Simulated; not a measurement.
**Pa³⁺: atomic calculation**

The Pa³⁺ ion in the configuration [Xe] 4f14 5d10 5f2 6s2 6p5.75 6d0.25 (5f5/2: 2, 6p1/2: 2, 6p3/2: 3.75, 6d3/2: 0.25). Computed at this level: Dirac Kohn-Sham, BP86, spin-unpolarised, spherical densities, finite nucleus (the in-house radial solver).

### Input
```
Z 91
configuration [Hg] 5f2 6p5.75 6d0.25
relativity Dirac
functional b88,p86
spin unpolarised
j_filling energy
nucleus finite rms 5.6995 fm
c 137.035999084
```

Energies in input and log are in hartree, lengths in bohr (the nuclear radius in fm).

### Output
```
1s1/2   1   2.0000       -4140.30297026
2s1/2   1   2.0000        -770.76332766
2p1/2   1   2.0000        -743.74266546
2p3/2   1   4.0000        -610.48358793
3s1/2   1   2.0000        -194.43327995
3p1/2   1   2.0000        -181.97989647
3p3/2   1   4.0000        -151.37008581
3d3/2   1   4.0000        -131.28186018
3d5/2   1   6.0000        -125.03424609
4s1/2   1   2.0000         -49.77676107
4p1/2   1   2.0000         -44.15232528
4p3/2   1   4.0000         -36.21869011
4d3/2   1   4.0000         -27.16059078
4d5/2   1   6.0000         -25.69677023
4f5/2   1   6.0000         -13.80764855
4f7/2   1   8.0000         -13.43032486
5s1/2   1   2.0000         -11.59575879
5p1/2   1   2.0000          -9.42913500
5p3/2   1   4.0000          -7.58305101
5d3/2   1   4.0000          -4.39991652
5d5/2   1   6.0000          -4.12773901
5f5/2   1   2.0000          -0.91721900
5f7/2   1   0.0000          -0.88942793
6s1/2   1   2.0000          -2.49773914
6p1/2   1   2.0000          -1.87171514
6p3/2   1   3.7500          -1.56028391
6d3/2   1   0.2500          -0.83005993
6d5/2   1   0.0000          -0.80078807
Etot -27287.6648920396
Ekin 33182.08452547901
Encl -70128.67112729946
Eh 10129.974739190711
Exc -471.05302940986314
err 5.206171064778383e-09
it 15
```

### Orbitals

| orbital | occupation | energy (eV) | ⟨r⟩ (bohr) | outer maximum (bohr) |
| --- | --- | --- | --- | --- |
| 1s | 2 | −112663.4 | 0.01388 | 0.00829 |
| 2s | 2 | −20973.5 | 0.05750 | 0.0494 |
| 2p1/2 | 2 | −20238.3 | 0.04660 | 0.0353 |
| 2p3/2 | 4 | −16612.1 | 0.05669 | 0.0441 |
| 3s | 2 | −5290.8 | 0.1496 | 0.139 |
| 3p1/2 | 2 | −4951.9 | 0.1406 | 0.129 |
| 3p3/2 | 4 | −4119.0 | 0.1588 | 0.146 |
| 3d3/2 | 4 | −3572.4 | 0.1370 | 0.113 |
| 3d5/2 | 6 | −3402.4 | 0.1424 | 0.117 |
| 4s | 2 | −1354.5 | 0.3258 | 0.310 |
| 4p1/2 | 2 | −1201.4 | 0.3242 | 0.306 |
| 4p3/2 | 4 | −985.561 | 0.3605 | 0.340 |
| 4d3/2 | 4 | −739.077 | 0.3579 | 0.328 |
| 4d5/2 | 6 | −699.245 | 0.3688 | 0.338 |
| 4f5/2 | 6 | −375.725 | 0.3597 | 0.289 |
| 4f7/2 | 8 | −365.458 | 0.3651 | 0.293 |
| 5s | 2 | −315.537 | 0.6830 | 0.648 |
| 5p1/2 | 2 | −256.580 | 0.7116 | 0.667 |
| 5p3/2 | 4 | −206.345 | 0.7909 | 0.739 |
| 5d3/2 | 4 | −119.728 | 0.8915 | 0.803 |
| 5d5/2 | 6 | −112.322 | 0.9200 | 0.826 |
| 6s | 2 | −67.967 | 1.505 | 1.39 |
| 6p1/2 | 2 | −50.932 | 1.674 | 1.51 |
| 6p3/2 | 3.75 | −42.457 | 1.883 | 1.70 |
| 5f5/2 | 2 | −24.959 | 1.469 | 1.10 |
| 5f7/2 | 0 | −24.203 | 1.503 | 1.12 |
| 6d3/2 | 0.25 | −22.587 | 2.529 | 2.21 |
| 6d5/2 | 0 | −21.791 | 2.607 | 2.28 |

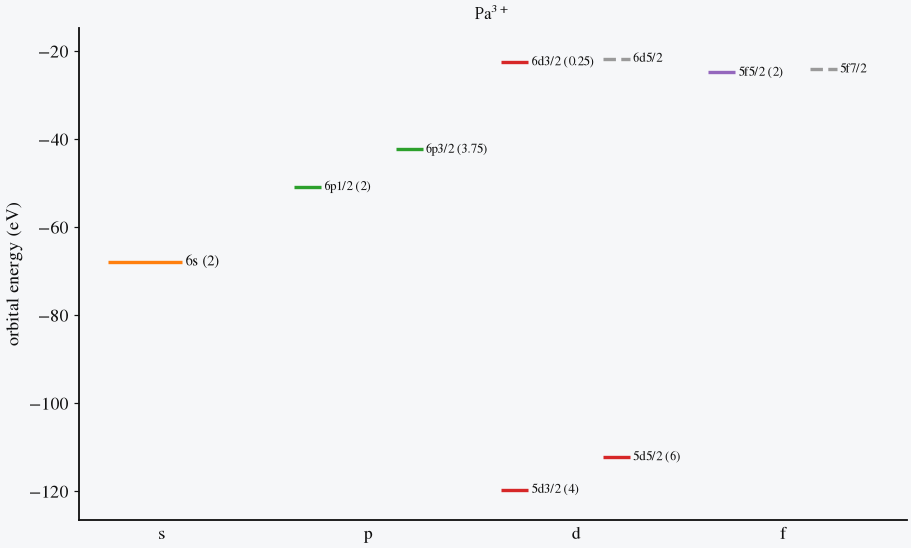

**Figure 1.** The outer levels are drawn (occupations in brackets, the lower j at the left of each column, empty levels dashed). The highest occupied level is 6d3/2 at −22.6 eV. The highest 4 occupied levels, from the top down, are 6d3/2 (−22.6 eV), 5f5/2 (−25.0 eV), 6p3/2 (−42.5 eV), 6p1/2 (−50.9 eV). The lowest empty level drawn is 5f7/2 at −24.2 eV, below the highest occupied one, so this filling isn't the aufbau one. Spin-orbit splittings: 6d 0.797 eV, 5f 0.756 eV, 6p 8.47 eV, 5d 7.41 eV. The order isn't aufbau: the empty 5f7/2 level lies under the highest occupied one.

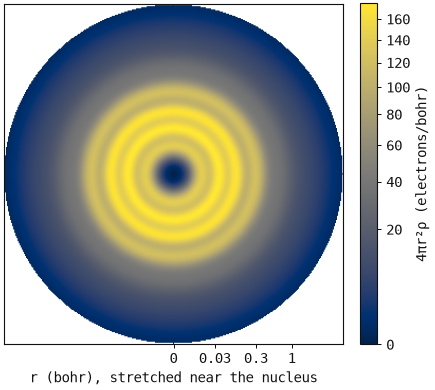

**Figure 2.** The radial density 4πr²ρ as a disc about the nucleus, with the radius drawn as r to the power 0.3. There are 4 maxima, at r = 0.00899, 0.0428, 0.119 and 0.297 bohr, parted by minima at 0.0183, 0.0755 and 0.212 bohr, inside which lie 2.1, 10.9 and 30.1 electrons. The configuration has 6 principal shells, so not every shell has a maximum of its own.

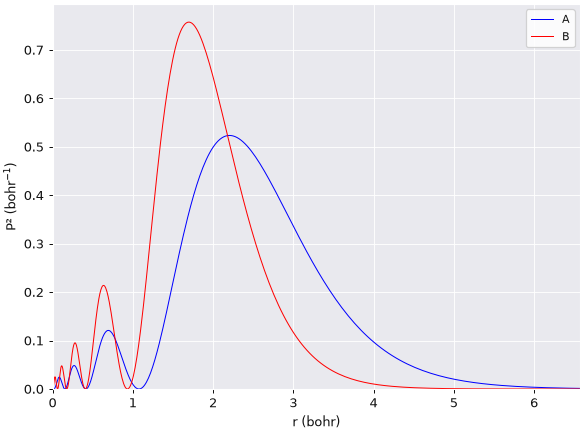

**Figure 3.** The radial probability densities P² (large components) of 6p3/2 and 6d3/2. A is 6d3/2; B is 6p3/2. 6p3/2: outer maximum at 1.70 bohr, ⟨r⟩ = 1.88 bohr, 4 nodes, eigenvalue −42.5 eV; 6d3/2: outer maximum at 2.21 bohr, ⟨r⟩ = 2.53 bohr, 3 nodes, eigenvalue −22.6 eV. The innermost lobes are too small to be seen at this scale.

### Results in brief

| quantity | value |
| --- | --- |
| outcome | converged |
| total energy | −27287.6649 hartree |
| kinetic energy | 33182.0845 hartree |
| electron–nucleus energy | −70128.6711 hartree |
| Hartree energy | 10129.9747 hartree |
| exchange–correlation energy | −471.053029 hartree |
| radius at density 0.001 e/bohr³ | 3.70 bohr |
| SCF iterations | 15 |
| hardware | 1 CPU thread, shared host |

Run time: the run behind this needed 0.3 s of wall time on one thread (processor not recorded).
